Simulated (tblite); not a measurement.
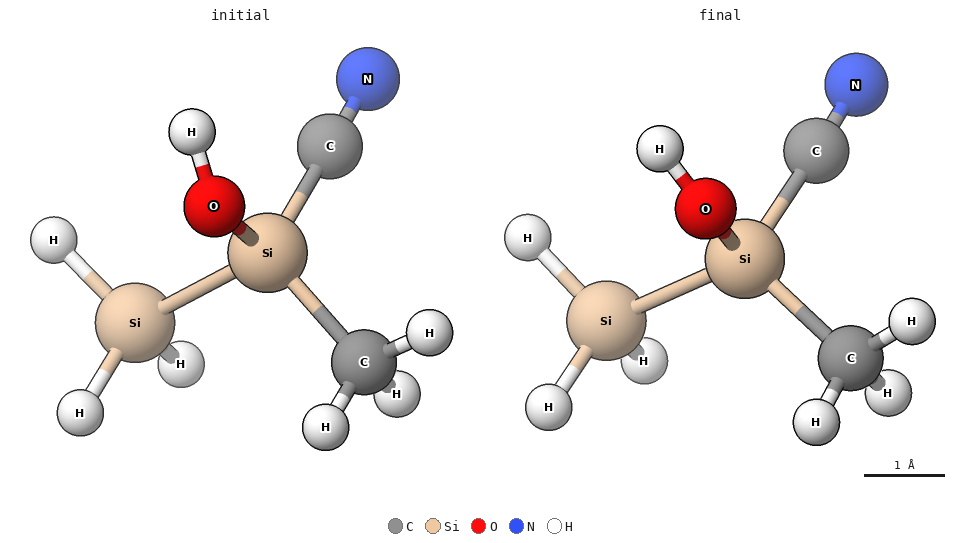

The structure of C₂H₇NOSi₂ before (left) and after (right) a relaxation, at one scale.

Style: ball-and-stick. Shown at a tilt.

Level of theory: GFN2-xTB geometry optimisation, gas phase (tblite 0.8.0). 

**Summarise the run.**

Over 58 geometry steps the energy falls by 5.37 kcal/mol. An H atom moves most after the best rigid fit: 0.26 Å. Largest moves by element: H 0.26 Å, O 0.18 Å, N 0.14 Å, Si 0.12 Å, C 0.11 Å. Among the contacts that change: O–Si 1.687 → 1.634 Å, H–Si 1.500 → 1.467 Å, H–O 0.980 → 0.952 Å, C–Si 1.875 → 1.898 Å. Bond angles that change, for instance: C–Si–Si 107.5° → 117.2°, Si–O–H 115.8° → 124.2°, C–Si–O 110.4° → 103.7°. Among other motions, groups turn about O–Si by about 25°. Cost: 0.6 s on 1 thread of Arm Neoverse N1, on a shared host.
